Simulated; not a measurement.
System: atomic fermium (Fm), configuration [Rn] 5f12 7s2 (5f5/2: 6, 5f7/2: 6). Theory: Dirac Kohn-Sham, LDA (Slater exchange, Perdew-Wang correlation), spin-unpolarised, spherical densities, point nucleus (computed with the in-house radial solver).

Wanted: the number of electrons inside radius r (solid) and the radial density 4πr²ρ (dashed).

The count levels off at 100 electrons. Half of them lie within 0.329 bohr, 90 % within 1.35 bohr and 99 % within 3.73 bohr. The radial density has minima at 0.0160, 0.0653 and 0.183 bohr, where the count stands at 2.1, 10.8 and 30.3; these part the shells that the density resolves.

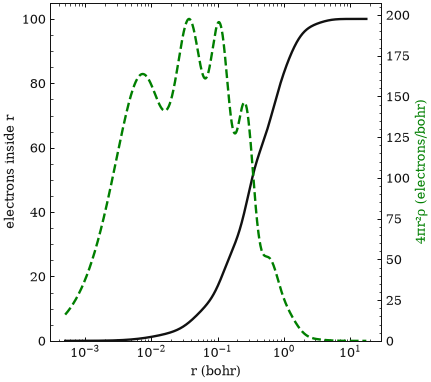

Timing: the run behind this took 0.25 s of wall time on one thread (processor not recorded).
